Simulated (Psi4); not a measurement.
# doublet IRb+: UOMP2/def2-TZVPP (core potential, density fitting for correlation)

Aim: a single-point energy of doublet IRb+. 

The results are computed with Psi4 1.11.

## Step 1: The system as given

IRb+ has 2 atoms, charge +1, and is taken as a doublet. As SMILES of the parent species, `[Rb][I]`. The bond length is the one measured for the parent species. That shape belongs to the parent species and isn't relaxed for this state.

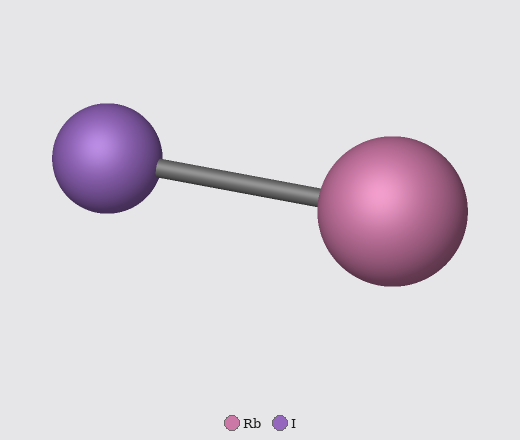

The structure, seen from a chosen angle (rubidium pink, iodine purple).

## Step 2: A single-point energy at UOMP2/def2-TZVPP (core potential, density fitting for correlation)

irb.xyz

```xyz
2
IRb
Rb     0.000000     0.000000     0.000000
I      0.000000     0.000000     3.176879
```

irb_ase.py

```python
import numpy as np
from ase.calculators.psi4 import Psi4
from ase.io import read

atoms = read('irb.xyz')
calc = Psi4(atoms=atoms, method='omp2', basis='def2-TZVPP', memory='1600MB', num_threads=1, charge=1, multiplicity=2, label='psi4-calc', reference='uhf')
calc.psi4.set_options({'puream': True, 'e_convergence': 1e-09, 'd_convergence': 1e-08, 'scf_type': 'pk', 'num_frozen_docc': 4, 'maxiter': 200})
atoms.calc = calc

print(f'energy: {atoms.get_potential_energy():.6f} eV')
```

Run with:

```sh
$ python irb_ase.py
```

psi4-calc.dat:

```text
=> Loading Basis Set <=

    Name: DEF2-TZVPP
    Role: ORBITAL
    Keyword: BASIS

    !!!  WARNING: ECP capability is in beta. Please check occupations closely.  !!!

         ---------------------------------------------------------
                                   SCF
                              UHF Reference
                        1 Threads,   1525 MiB Core
         ---------------------------------------------------------

  ==> Geometry <==

    Molecular point group: c1
    Full point group: C_inf_v

    Geometry (in Angstrom), charge = 1, multiplicity = 2:

       Center              X                  Y                   Z               Mass
    ------------   -----------------  -----------------  -----------------  -----------------
         RB           0.000000000000     0.000000000000    -1.903348442975    84.911789737900
         I            0.000000000000     0.000000000000     1.273530557025   126.904471900000

  Running in c1 symmetry.

  Rotational constants: A = ************  B =      0.03283  C =      0.03283 [cm^-1]
  Rotational constants: A = ************  B =    984.30622  C =    984.30622 [MHz]
  Nuclear repulsion =   37.478566983744109

  Charge       = 1
  Multiplicity = 2
  Electrons    = 33
  Nalpha       = 17
  Nbeta        = 16

  ==> Algorithm <==

  SCF Algorithm Type is PK.
  DIIS enabled.
  MOM disabled.
  Fractional occupation disabled.
  Guess Type is SAD.
  Energy threshold   = 1.00e-09
  Density threshold  = 1.00e-08
  Integral threshold = 1.00e-12

  ==> Primary Basis <==

  Basis Set: DEF2-TZVPP
    Blend: DEF2-TZVPP
    Number of shells: 30
    Number of basis functions: 90
    Number of Cartesian functions: 105
    Spherical Harmonics?: true
    Max angular momentum: 3

  Core potential: DEF2-TZVPP
    Number of shells: 8
    Number of ECP primitives: 39
    Number of ECP core electrons: 56
    Max angular momentum: 3

  ==> Integral Setup <==

[... 44 lines left out ...]
   @UHF iter SAD:  -316.86533985320608   -3.16865e+02   0.00000e+00
[... 2 lines left out ...]
   @UHF iter   3:  -320.31354359294085   -7.78449e-03   1.96174e-04 DIIS/ADIIS
[... 2 lines left out ...]
   @UHF iter   6:  -320.31396609437382   -1.26814e-06   3.87058e-06 DIIS
[... 2 lines left out ...]
   @UHF iter   9:  -320.31396624196151   -1.09264e-09   7.17351e-08 DIIS
[... 2 lines left out ...]
  Energy and wave function converged.
[... 5 lines left out ...]
   @S^2 Observed:                7.597361281E-01
[... 41 lines left out ...]
    Final Occupation by Irrep:
[... 11 lines left out ...]
    One-Electron Energy =                -626.1674705849252405
[... 25 lines left out ...]
 Dipole X            :          0.0000000            0.0000000            0.0000000
[... 49 lines left out ...]
  DIE_IF_NOT_CONVERGED          => (empty)
[... 28 lines left out ...]
  MAX_MOGRAD_CONVERGENCE        => (empty)
[... 55 lines left out ...]
  RMS_MOGRAD_CONVERGENCE        => (empty)
[... 17 lines left out ...]
	For this residual convergence, default PCG convergence is:     1.00e-07
[... 34 lines left out ...]
	DF-SCS-MP2 Total Energy (a.u.)     :  -320.81416587222526
[... 3 lines left out ...]
	DF-MP2 Total Energy (a.u.)         :  -320.87261258025535
[... 15 lines left out ...]
   3     -320.8807944919     -1.06e-03       4.43e-04         9.39e-03        3.22e-06
[... 54 lines of this table left out ...]
  58     -320.8816473828     -3.05e-11       7.71e-08         1.86e-06        4.11e-10

 ==============================================================================
 ======================== DF-OMP2 ITERATIONS ARE CONVERGED ====================
 ==============================================================================

	Computing MP2 energy using optimized MOs...
	=======================================================================
	Nuclear Repulsion Energy (a.u.)    :    37.47856698374411
	DF-HF Energy (a.u.)                :  -320.31396624205638
	REF Energy (a.u.)                  :  -320.31118753945464
	Alpha-Alpha Contribution (a.u.)    :    -0.10879355920995
	Alpha-Beta Contribution (a.u.)     :    -0.36767009546136
	Beta-Beta Contribution (a.u.)      :    -0.09399618868776
	Scaled_SS Correlation Energy (a.u.):    -0.06759658263257
	Scaled_OS Correlation Energy (a.u.):    -0.44120411455363
	DF-SCS-MP2 Total Energy (a.u.)     :  -320.81998823664082
	DF-SOS-MP2 Total Energy (a.u.)     :  -320.75239165400825
	DF-SCS(N)-MP2 Total Energy (a.u.)  :  -320.66809749575464
	DF-MP2 Correlation Energy (a.u.)   :    -0.56768114075732
	DF-MP2 Total Energy (a.u.)         :  -320.88164738281370
	=======================================================================

	=======================================================================
	================ DF-OMP2 FINAL RESULTS ================================
	=======================================================================
	Nuclear Repulsion Energy (a.u.)    :    37.47856698374411
	DF-HF Energy (a.u.)                :  -320.31396624205638
	REF Energy (a.u.)                  :  -320.31118753945464
	DF-SCS-OMP2 Total Energy (a.u.)    :  -320.81998823664082
	DF-SOS-OMP2 Total Energy (a.u.)    :  -320.75239165400825
	DF-SCS(N)-OMP2 Total Energy (a.u.) :  -320.66809749575464
	DF-OMP2 Correlation Energy (a.u.)  :    -0.56768114078869
	Edfomp2 - Eref (a.u.)              :    -0.57045984339044
	DF-OMP2 Total Energy (a.u.)        :  -320.88164738284507
	=======================================================================

	total time  =         52 seconds =       0.87 minutes
```

Standard output:

```text
energy: -8731.634375 eV
```

Wall time 55 s (1 thread of AMD EPYC 9R45 (Zen 5), shared host); peak memory 0.34 GiB.

## Step 3: Results

At UOMP2/def2-TZVPP (core potential, density fitting for correlation), 4 core orbitals frozen:

```
                                                  quantity          value
                                              total energy  -320.88165 Eh
HOMO energy (Hartree–Fock orbitals) (highest over α and β)      -14.72 eV
 LUMO energy (Hartree–Fock orbitals) (lowest over α and β)       -5.68 eV
               correlation energy (4 core orbitals frozen)     -567.7 mEh
                                                      ⟨S²⟩          0.760
```
